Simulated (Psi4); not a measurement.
**AuF: geometry relaxation (part 1 of 2)**

- system: AuF
- method: PBE/def2-TZVPD, RKS, core potentials def2 (Psi4 1.11)

The geometry comes from this level: PBE0-D4/def2-TZVP.

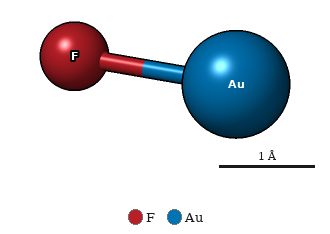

Fig. 1: The structure as given in the input (ball-and-stick view, seen at a tilt). Sticks mark near contacts. Bond lengths as drawn: Au–F 1.94 Å.

Key numbers:

| quantity | value |
| --- | --- |
| outcome | converged |
| total energy | −235.535197 hartree |
| basis functions | 83 |
| HOMO | −7.16 eV |
| LUMO | −5.13 eV |
| dipole moment | 3.81 D |
| hardware | 1 thread of AMD EPYC (Zen 3), 64 GiB of memory available, shared host |
| wall time | 27 s |
| peak memory | 0.57 GiB |

Input file (auf.py):
```python
import psi4

psi4.set_memory('1600 MB')
psi4.set_num_threads(1)
psi4.set_output_file('psi4.out', False)

molecule = psi4.geometry("""
0 1
F      1.58680303    -0.61812942     0.78480326
Au    -1.53124508     0.50455688    -0.77724436
units bohr
symmetry c1
""")

options = {'basis': 'def2-TZVPD', 'reference': 'rks', 'puream': True, 'scf_type': 'pk', 'dft_radial_points': 99, 'dft_spherical_points': 590, 'g_convergence': 'gau_tight', 'geom_maxiter': 50}
psi4.set_options(options)

E = psi4.optimize("pbe")
print(f'total energy {E:.8f} hartree = {E * 27.211386:.5f} eV')
print(molecule.to_string(dtype='xyz', units='Angstrom'))
```

Command:
```bash
python auf.py
```

The program's output:
```
Psi4 1.11 release

gradient() will perform analytic gradient computation.

   => Loading Basis Set <=

    Name: DEF2-TZVPD
    Role: ORBITAL
    Keyword: BASIS

    !!!  WARNING: ECP capability is in beta. Please check occupations closely.  !!!

         ---------------------------------------------------------
                                   SCF
                              RKS Reference
                        1 Threads,   1525 MiB Core
         ---------------------------------------------------------

  ==> Geometry <==

    Molecular point group: c1
    Full point group: C_inf_v

    Geometry (in Bohr), charge = 0, multiplicity = 1:

       Center              X                  Y                   Z               Mass
    ------------   -----------------  -----------------  -----------------  -----------------
         F            0.000000000000    -0.000000000000     3.341397894540    18.998403162730
         AU          -0.000000000000     0.000000000000    -0.322294411268   196.966568790000

  Running in c1 symmetry.

  Rotational constants: A = ************  B =      0.25884  C =      0.25884 [cm^-1]
  Rotational constants: A = ************  B =   7759.80213  C =   7759.80213 [MHz]
  Nuclear repulsion =   46.674225269671112

  Charge       = 0
  Multiplicity = 1
  Electrons    = 28
  Nalpha       = 14
  Nbeta        = 14

  ==> Algorithm <==

  SCF Algorithm Type is PK.
  DIIS enabled.
  MOM disabled.
  Fractional occupation disabled.
  Guess Type is SAD.
  Energy threshold   = 1.00e-08
  Density threshold  = 1.00e-08
  Integral threshold = 1.00e-12

  ==> Primary Basis <==

  Basis Set: DEF2-TZVPD
    Blend: DEF2-TZVPD
    Number of shells: 29
    Number of basis functions: 83
    Number of Cartesian functions: 95
    Spherical Harmonics?: true
    Max angular momentum: 3

  Core potential: DEF2-TZVPD
    Number of shells: 4
    Number of ECP primitives: 14
    Number of ECP core electrons: 60
    Max angular momentum: 3

  ==> DFT Potential <==

   => LibXC <=

    Version 7.1.2

   => Composite Functional: PBE <=

    PBE GGA Exchange-Correlation Functional

    Deriv               =              1
    GGA                 =           TRUE
    Meta                =          FALSE

    Exchange Hybrid     =          FALSE
    MP2 Hybrid          =          FALSE

   => Exchange Functionals <=

    1.0000     XC_GGA_X_PBE

   => Correlation Functionals <=

    1.0000     XC_GGA_C_PBE

   => LibXC Density Thresholds  <==

    XC_GGA_C_PBE:  1.00E-12
    XC_GGA_X_PBE:  1.00E-15

   => Molecular Quadrature <=

    Radial Scheme          =       TREUTLER
    Pruning Scheme         =           NONE
    Nuclear Scheme         =       TREUTLER

    Blocking Scheme        =         OCTREE
    BS radius alpha        =              1
    Pruning alpha          =              1
    Radial Points          =             99
    Spherical Points       =            590
    Total Points           =         111907
    Total Blocks           =            931
    Max Points             =            256
    Max Functions          =             82
    Weights Tolerance      =       1.00E-15

  ==> Integral Setup <==

  Using in-core PK algorithm.
   Calculation information:
      Number of atoms:                   2
      Number of AO shells:              29
      Number of primitives:             46
      Number of atomic orbitals:        95
      Number of basis functions:        83

      Integral cutoff                 1.00e-12
      Number of threads:                 1

  Performing in-core PK
  Using 12155682 doubles for integral storage.
  We computed 92463 shell quartets total.
  Whereas there are 94830 unique shell quartets.

  ==> DiskJK: Disk-Based J/K Matrices <==

    J tasked:                  Yes
    K tasked:                   No
    wK tasked:                  No
    Memory [MiB]:              907
    Schwarz Cutoff:          1E-12

  Cached 100.0% of DFT collocation blocks in 0.231 [GiB].

  Minimum eigenvalue in the overlap matrix is 3.6015472538E-03.
  Reciprocal condition number of the overlap matrix is 7.6452109594E-04.
    Using symmetric orthogonalization.

  ==> Pre-Iterations <==

  SCF Guess: Superposition of Atomic Densities via on-the-fly atomic UHF (no occupation information).

   -------------------------
    Irrep   Nso     Nmo
   -------------------------
     A         83      83
   -------------------------
    Total      83      83
   -------------------------

  ==> Iterations <==

                        Total Energy        Delta E     RMS |[F,P]|

   @RKS iter SAD:  -235.08638909342307   -2.35086e+02   0.00000e+00
   @RKS iter   1:  -235.40635188948383   -3.19963e-01   7.13246e-03 ADIIS/DIIS
   @RKS iter   2:  -229.24823984360580    6.15811e+00   4.20034e-02 ADIIS/DIIS
   @RKS iter   3:  -235.33880360350764   -6.09056e+00   9.06087e-03 ADIIS/DIIS
   @RKS iter   4:  -235.52645572733832   -1.87652e-01   1.85721e-03 ADIIS/DIIS
   @RKS iter   5:  -235.53323913256304   -6.78341e-03   8.40655e-04 ADIIS/DIIS
   @RKS iter   6:  -235.53510335910505   -1.86423e-03   1.25253e-04 ADIIS/DIIS
   @RKS iter   7:  -235.53514117392473   -3.78148e-05   1.54727e-05 DIIS
   @RKS iter   8:  -235.53514093857723    2.35347e-07   1.76766e-05 DIIS
   @RKS iter   9:  -235.53514189352367   -9.54946e-07   5.03760e-07 DIIS
   @RKS iter  10:  -235.53514189433369   -8.10019e-10   5.61357e-08 DIIS
   @RKS iter  11:  -235.53514189434321   -9.52127e-12   2.18014e-08 DIIS
   @RKS iter  12:  -235.53514189434449   -1.27898e-12   1.31516e-09 DIIS
  Energy and wave function converged.

  ==> Post-Iterations <==

   Electrons on quadrature grid:
      Ntotal   =   28.0000009433 ; deviation = 9.433e-07

    Orbital Energies [Eh]
    ---------------------

    Doubly Occupied:

       1A    -24.219315     2A     -4.034005     3A     -2.264417
       4A     -2.240138     5A     -2.240138     6A     -1.011384
       7A     -0.408804     8A     -0.348255     9A     -0.348255
      10A     -0.285813    11A     -0.285813    12A     -0.263065
      13A     -0.263065    14A     -0.262507

    Virtual:

      15A     -0.187523    16A     -0.024899    17A     -0.024899
      18A      0.015850    19A      0.077014    20A      0.129542
      21A      0.129542    22A      0.140025    23A      0.170275
      24A      0.170275    25A      0.208466    26A      0.267411
      27A      0.267411    28A      0.290075    29A      0.335826
      30A      0.335826    31A      0.390054    32A      0.499438
      33A      0.499438    34A      0.613364    35A      0.613364
      36A      0.616610    37A      0.727227    38A      0.727227
      39A      0.899675    40A      0.979584    41A      0.979584
      42A      1.013147    43A      1.294956    44A      1.395462
      45A      1.395462    46A      1.432367    47A      1.432367
      48A      1.455386    49A      1.460258    50A      1.460258
      51A      1.465759    52A      1.465759    53A      1.566836
      54A      1.566836    55A      1.599241    56A      2.101835
      57A      2.199581    58A      2.199582    59A      2.279234
      60A      2.279234    61A      2.691315    62A      3.242706
      63A      3.242706    64A      3.568454    65A      3.979964
      66A      6.759835    67A      6.759838    68A      6.780624
      69A      6.780624    70A      6.783920    71A      6.783920
      72A      6.908271    73A      8.320345    74A      8.320391
      75A      8.357418    76A      8.357418    77A      8.543850
      78A     27.154624    79A     27.154624    80A     29.455537
      81A     43.825671    82A     56.473490    83A    205.057270

    Final Occupation by Irrep:
              A
    DOCC [    14 ]
    NA   [    14 ]
    NB   [    14 ]

  @RKS Final Energy:  -235.53514189434449

   => Energetics <=

    Nuclear Repulsion Energy =             46.6742252696711120
    One-Electron Energy =                -471.1140997974039237
    Two-Electron Energy =                 212.0996127489177638
    DFT Exchange-Correlation Energy =     -23.1948801155294539
    Empirical Dispersion Energy =           0.0000000000000000
    VV10 Nonlocal Energy =                  0.0000000000000000
    Total Energy =                       -235.5351418943444912

Computation Completed

Properties will be evaluated at   0.000000,   0.000000,   0.000000 [a0]

Properties computed using the SCF density matrix

 Multipole Moments:

 ------------------------------------------------------------------------------------
     Multipole            Electronic (a.u.)      Nuclear  (a.u.)        Total (a.u.)
 ------------------------------------------------------------------------------------

 L = 1.  Multiply by 2.5417464519 to convert [e a0] to [Debye]
 Dipole X            :         -0.0000000            0.0000000           -0.0000000
 Dipole Y            :          0.0000000           -0.0000000            0.0000000
 Dipole Z            :        -25.4266992           23.9489872           -1.4777119
 Magnitude           :                                                    1.4777119

 ------------------------------------------------------------------------------------

	total time  =          7 seconds =       0.12 minutes

         ------------------------------------------------------------
                                   SCF GRAD
         ------------------------------------------------------------

  ==> Geometry <==

    Molecular point group: c1
    Full point group: C_inf_v

    Geometry (in Bohr), charge = 0, multiplicity = 1:

       Center              X                  Y                   Z               Mass
    ------------   -----------------  -----------------  -----------------  -----------------
         F            0.000000000000    -0.000000000000     3.341397894540    18.998403162730
         AU          -0.000000000000     0.000000000000    -0.322294411268   196.966568790000

  Nuclear repulsion =   46.674225269671112

  ==> Basis Set <==

  Basis Set: DEF2-TZVPD
    Blend: DEF2-TZVPD
    Number of shells: 29
    Number of basis functions: 83
    Number of Cartesian functions: 95
    Spherical Harmonics?: true
    Max angular momentum: 3

  Core potential: DEF2-TZVPD
    Number of shells: 4
    Number of ECP primitives: 14
    Number of ECP core electrons: 60
    Max angular momentum: 3

  ==> DirectJKGrad: Integral-Direct SCF Gradients <==

    Gradient:                    1
    J tasked:                  Yes
    K tasked:                   No
    wK tasked:                  No
    Integrals threads:           1
    Schwarz Cutoff:          1E-12

   => Molecular Quadrature <=

    Radial Scheme          =       TREUTLER
    Pruning Scheme         =           NONE
    Nuclear Scheme         =       TREUTLER

    Blocking Scheme        =         OCTREE
    BS radius alpha        =              1
    Pruning alpha          =              1
    Radial Points          =             99
    Spherical Points       =            590
    Total Points           =         111907
    Total Blocks           =            931
    Max Points             =            256
    Max Functions          =             82
    Weights Tolerance      =       1.00E-15

  -Total Gradient:
     Atom            X                  Y                   Z
    ------   -----------------  -----------------  -----------------
       1       -0.000000000838     0.000000000265    -0.004509830691
       2        0.000000000838    -0.000000000265     0.004503921205

	total time  =          3 seconds =       0.05 minutes

    			-----------------------------------------

    			 OPTKING 3.0: for geometry optimizations

    			        with contributions from

    			-----------------------------------------

	                            ===> Fragment 1 <==

	 Z (Atomic Numbers)          Masses                          Geom
	       9.000000            18.998403          0.00000000 -0.00000000  3.34139789
	      79.000000            196.966569        -0.00000000  0.00000000 -0.32229441

	 - Coordinate -           - BOHR/RAD -       - ANG/DEG -
	 R(1,2)           =         3.663692           1.938742

	        --- Internal Coordinate Step in ANG or DEG, aJ/ANG or AJ/DEG ---
	-------------------------------------------------------------------------------
	           Coordinate      Previous         Force          Change          New
	           ----------      --------        ------          ------        ------
	               R(1,2)       1.93874        0.03713        0.01350       1.95225
	-------------------------------------------------------------------------------

	                                 ==> Convergence Check <==

	Measures of convergence in internal coordinates in au.

	Criteria marked as inactive (o), active & met (*), and active & unmet ( ).

	----------------------------------------------------------------------------------------------~
	   Step    Total Energy     Delta E     Max Force     RMS Force      Max Disp      RMS Disp   ~
	----------------------------------------------------------------------------------------------~
	  Convergence Criteria              o    1.50e-05 *    1.00e-05 *    6.00e-05 *    4.00e-05 *~
	----------------------------------------------------------------------------------------------~
	     1    -235.53514189   -2.36e+02 o    4.51e-03      4.51e-03      2.55e-02      2.55e-02    ~
	----------------------------------------------------------------------------------------------

Next Geometry in Ang
	Fragment 1 (Ang)

	    F   0.0000000000  -0.0000000000   1.7749428961
	   Au  -0.0000000000   0.0000000000  -0.1773021361

    Structure for next step:
    Molecular point group: c1
    Full point group: C_inf_v

    Geometry (in Bohr), charge = 0, multiplicity = 1:

    F            0.000000000000    -0.000000000000     3.364669379309
    AU          -0.000000000000     0.000000000000    -0.324539061477

gradient() will perform analytic gradient computation.

  ==> Geometry <==

    Molecular point group: c1
    Full point group: C_inf_v

    Geometry (in Bohr), charge = 0, multiplicity = 1:

       Center              X                  Y                   Z               Mass
    ------------   -----------------  -----------------  -----------------  -----------------
         F            0.000000000000    -0.000000000000     3.364669379309    18.998403162730
         AU          -0.000000000000     0.000000000000    -0.324539061477   196.966568790000

  Running in c1 symmetry.

  Rotational constants: A = ************  B =      0.25527  C =      0.25527 [cm^-1]
  Rotational constants: A = ************  B =   7652.83315  C =   7652.83315 [MHz]
  Nuclear repulsion =   46.351406472320171

  Charge       = 0
  Multiplicity = 1
  Electrons    = 28
  Nalpha       = 14
  Nbeta        = 14

  ==> Algorithm <==

  SCF Algorithm Type is PK.
  DIIS enabled.
  MOM disabled.
  Fractional occupation disabled.
  Guess Type is READ.
  Energy threshold   = 1.00e-08
  Density threshold  = 1.00e-08
  Integral threshold = 1.00e-12

   => Molecular Quadrature <=

    Radial Scheme          =       TREUTLER
    Pruning Scheme         =           NONE
    Nuclear Scheme         =       TREUTLER

    Blocking Scheme        =         OCTREE
    BS radius alpha        =              1
    Pruning alpha          =              1
    Radial Points          =             99
    Spherical Points       =            590
    Total Points           =         111912
    Total Blocks           =            928
    Max Points             =            256
    Max Functions          =             82
    Weights Tolerance      =       1.00E-15

   => Loading Basis Set <=

    Name: DEF2-TZVPD
    Role: ORBITAL
    Keyword: BASIS

    !!!  WARNING: ECP capability is in beta. Please check occupations closely.  !!!

  Reading orbitals from file scr/psi4.default.34081.180.npy, no projection.

  ==> Integral Setup <==

  Using in-core PK algorithm.
   Calculation information:
      Number of atoms:                   2
      Number of AO shells:              29
      Number of primitives:             46
      Number of atomic orbitals:        95
      Number of basis functions:        83

      Integral cutoff                 1.00e-12
      Number of threads:                 1

  Performing in-core PK
  Using 12155682 doubles for integral storage.
  We computed 92438 shell quartets total.
  Whereas there are 94830 unique shell quartets.

  ==> DiskJK: Disk-Based J/K Matrices <==

    J tasked:                  Yes
    K tasked:                   No
    wK tasked:                  No
    Memory [MiB]:              908
    Schwarz Cutoff:          1E-12
```
